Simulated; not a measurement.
# C₂SSi: what the fields show

Input

```
crystal:
  periodic: [false, false, false]
  atoms:
    - symbol: C
      position_ang: [0.000000, 0.000000, -2.275394]
    - symbol: C
      position_ang: [0.000000, 0.000000, -0.996936]
    - symbol: S
      position_ang: [0.000000, 0.000000, 2.593902]
    - symbol: Si
      position_ang: [0.000000, 0.000000, 0.678428]
basis:
  gaussian: {orbitals: def2-TZVPD}
hamiltonian: {xc: pbe0}
output: {forces: true, orbitals: {seedname: orbitals}}
```

Launched as:

```sh
dft run input.yaml --threads 1 --pin off --max-ram 2610MiB --events-out events.jsonl --progress --plain --runs-dir runs
```

Geometry: PBE0-D3(BJ)/def2-SVP.

Method: isolated molecule in a Gaussian basis; Kohn-Sham density functional theory, functional PBE0.

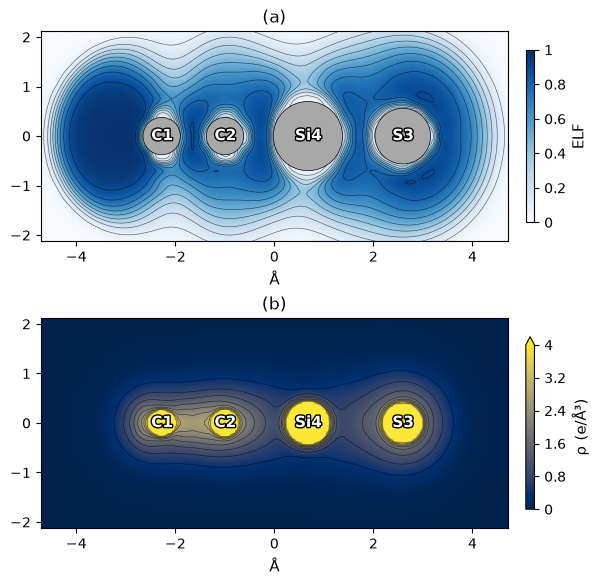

Figure 1. (a) electron localisation function; (b) total electron density on a plane that holds the molecular axis. Grey discs cover the atomic cores in the ELF map.

> Describe what can be read from this map.

The plane passes through C, S and Si nuclei.
C–C (1.28 Å): ρ at the midpoint is about 2.6 e/Å³; the ELF peaks at about 0.90 between the atoms; a multiple bond.
C–Si (1.68 Å): ρ is about 1.2 e/Å³ halfway; the ELF peaks at about 0.90 between the atoms; localised, covalent bonding.
Si–S (1.92 Å): ρ is about 1.1 e/Å³ halfway; the ELF peaks at about 0.80 between the atoms: localised, covalent bonding.
The ELF also peaks beside S3 and C1, away from the bonds: lone-pair regions.

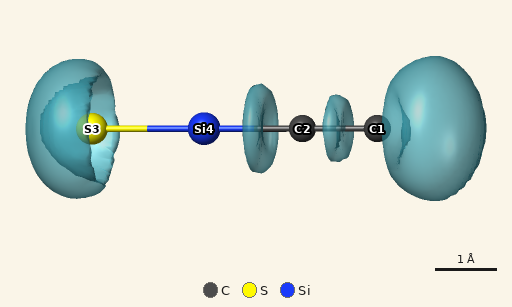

Figure 2. Isosurface of the electron localisation function at 0.85 (cyan), seen from one side. Core shells and regions of very low density are left out.

> What do the ELF domains correspond to?

The surface consists of one region between bonded C–C atoms (shared pairs), one region between bonded C–Si atoms (shared pairs), one ring or bowl of non-bonding electrons around S and one lobe on C, pointing away from the bonds (lone pairs).

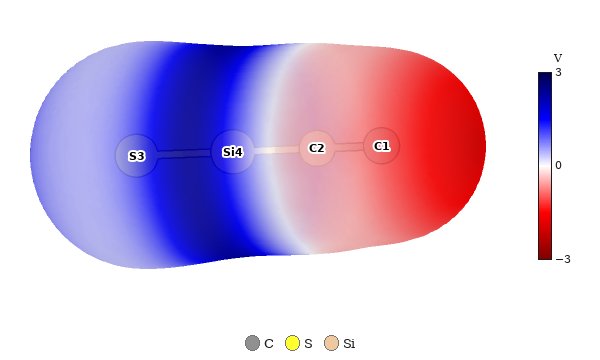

Figure 3. The electrostatic potential painted on the density surface at 0.002 e/bohr³, seen at a tilt; red is negative and blue positive.

> Describe the electrostatic potential map.

The most negative region (about −1.9 V, or −44 kcal/mol for a unit charge) lies over C1, the most positive (about +2.3 V, or +53 kcal/mol for a unit charge) over Si4.

Run time: the run behind this (4 atoms in its input) took 5.7 s (wall time) on one thread of Arm Neoverse V1. The host was shared with other jobs. The program was a development build.
